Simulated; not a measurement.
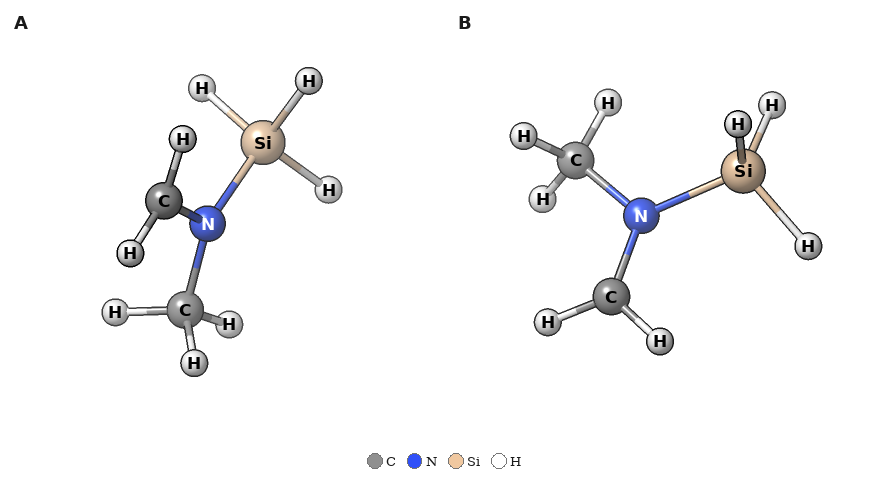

Atoms fade into the background with distance from the viewer. Charge 0, doublet. Computed geometry: PBE0-D4/def2-TZVP optimisation.

Question: How are A and B related: the same structure turned, mirror images, conformers, diastereomers or constitutional isomers?

Answer: They are the same structure, C2H8NSi, seen from two directions: a rotation takes one into the other. The geometry is chiral (C1), so its mirror image would differ.

Time and hardware: the PBE0-D4/def2-TZVP relaxation behind this needed 12 s on one NVIDIA H100 GPU, with 11 threads of AMD EPYC 7R13. Shared host; development build.
